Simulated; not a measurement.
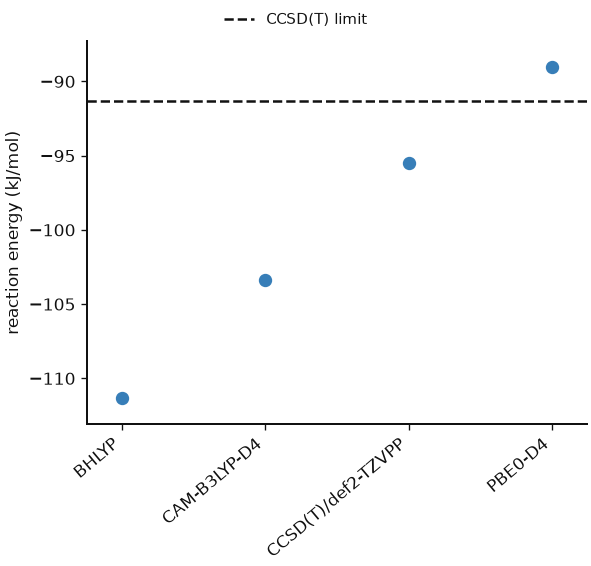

Electronic reaction energy of C₂H₅Cl₂Ga (ClC(Cl)[CH2][GaH2]) + SiH₄O (O[SiH3]) → GaSiH₅O ([SiH3][O][GaH2]) + C₂H₄Cl₂ (CC(Cl)Cl) (SMILES in brackets) at several levels (functionals in def2-TZVPP unless a basis is named), isolated molecules at PBE0-D4 triple-zeta geometries, minima by their frequencies, no zero-point or thermal terms. The line is frozen-core CCSD(T) at the basis limit (MP2 extrapolated from triple and quadruple zeta, plus CCSD(T) less MP2 in a smaller set). No dispersion term is added to BHLYP. The distance of CCSD(T)/def2-TZVPP to the limit includes basis error. The limit lies 4.2 kJ/mol from CCSD(T)/def2-TZVPP, so the line itself is uncertain by a part of that.

Question: Which level comes closest to the line (CCSD(T) limit), and which misses most?

Answer: Closest PBE0-D4 (−89.1 kJ/mol), against −91.3 kJ/mol; farthest BHLYP (−111.3 kJ/mol).

Question: Give the values.

Answer:
```tsv
level	kJ/mol	less CCSD(T) limit
BHLYP	−111.3	−20.0
CAM-B3LYP-D4	−103.4	−12.1
CCSD(T)/def2-TZVPP	−95.5	−4.2
PBE0-D4	−89.1	2.3
CCSD(T) limit	−91.3	0.0
```

Note: no scalar relativity up to krypton; outer-core shells are correlated without core-valence functions, which makes the correlated values less sure; one conformer of each flexible molecule.
